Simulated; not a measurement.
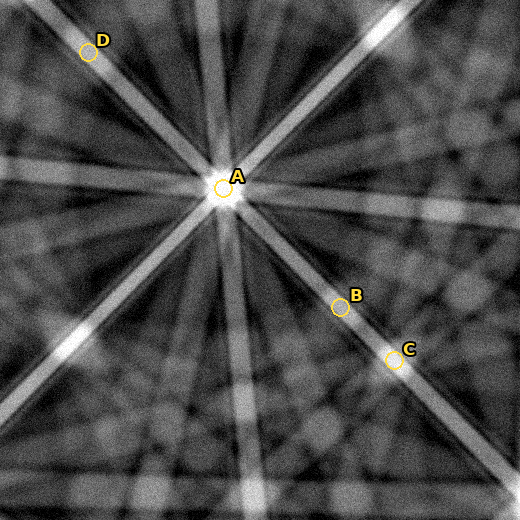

Simulated Kikuchi (electron backscatter) pattern at 15 kV: kinematic bands of width 2θ(Bragg) in gnomonic projection, seen from the camera side; the frame spans ±31° from its centre. Crystal: PaTe, space group P4/mmm (No. 123), a = 4.22 Å, c = 3.58 Å. Structure: the end point of a relaxation at fixed volume with the program, DFT PBEsol, scalar-relativistic, plane waves, PAW; the starting structure was generated, so it need not be a known form of this composition.

```
Pa Te
1.0
     4.22206    0.00000    0.00000
     0.00000    4.22206    0.00000
     0.00000    0.00000    3.57510
Pa Te
1 1
Direct
  0.50000 0.50000 0.00000
  0.00000 0.00000 0.00000
```

Pole A is [110] and pole B is [332].

**Index the poles C and D.**

C is [111], 30.9° from A and 9.2° from B. D is [33-2], 21.8° from A and 43.5° from B.

**Which band joins A and B, and how wide is it?**

It comes from the planes common to both zones. The strongest order is 1 -1 0 with d = 2.985 Å, so the band is 2θ = 1.9° wide (λ = 0.0994 Å). Other orders of the same planes (2 -2 0) lie on the same centre line with other widths.

Cost: the PBEsol fixed-volume relaxation behind this (4 atoms in its input) took 73 s on 4 threads of Arm Neoverse V1, with a peak memory of 0.85 GiB. The command was `dft run input.yaml --threads 4 --pin off --max-ram 8192MiB --backend cpu --events-out ev --progress --plain --runs-dir out`. The host was shared, so the time is rough. The program was a development build.
